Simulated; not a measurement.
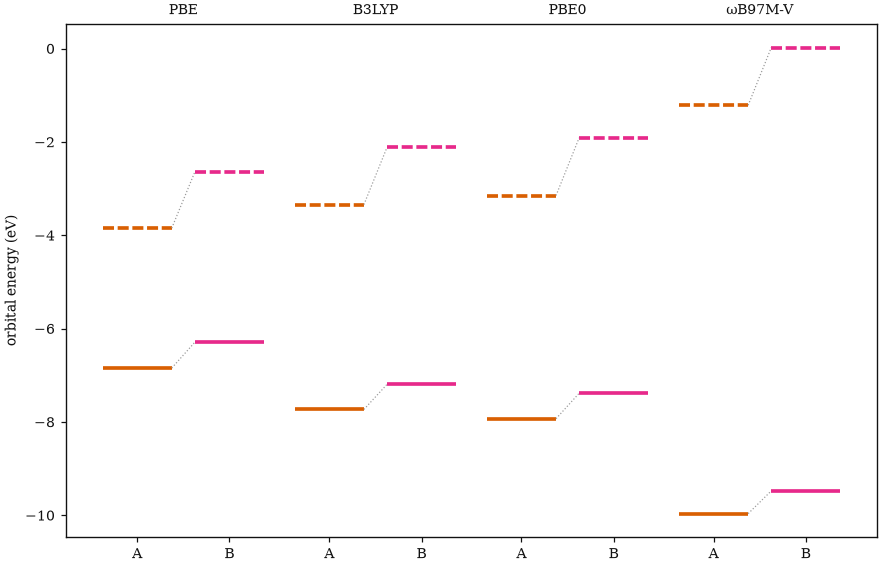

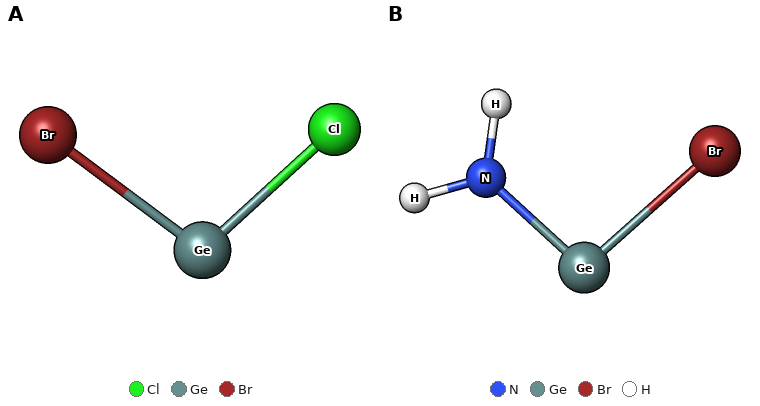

One change: A, GeBrCl (SMILES [Cl][Ge][Br]), becomes B, GeNH₂Br (SMILES [NH2][Ge][Br]). Cl on Ge is replaced by NH₂. HOMO (solid) and LUMO (dashed) computed in def2-TZVPP at PBE0-D4/def2-TZVP geometries, both minima by their frequencies, gas phase. Empty levels above zero depend strongly on the basis.

### What does the change do to HOMO and LUMO?

PBE: the HOMO rises by 0.55 eV, the LUMO rises by 1.20 eV, and the separation goes from 3.00 to 3.65 eV. B3LYP: the HOMO rises by 0.54 eV, the LUMO rises by 1.22 eV, and the separation goes from 4.39 to 5.08 eV. PBE0: the HOMO rises by 0.54 eV, the LUMO rises by 1.23 eV, and the separation goes from 4.78 to 5.47 eV. ωB97M-V: the HOMO rises by 0.49 eV, the LUMO rises by 1.23 eV, and the separation goes from 8.75 to 9.50 eV.

### Do the functionals agree on the effect?

They agree on the direction for both levels; the HOMO shift lies between 0.49 and 0.55 eV and the LUMO shift between 1.20 and 1.23 eV, while the separations themselves differ by up to 5.8 eV between functionals.
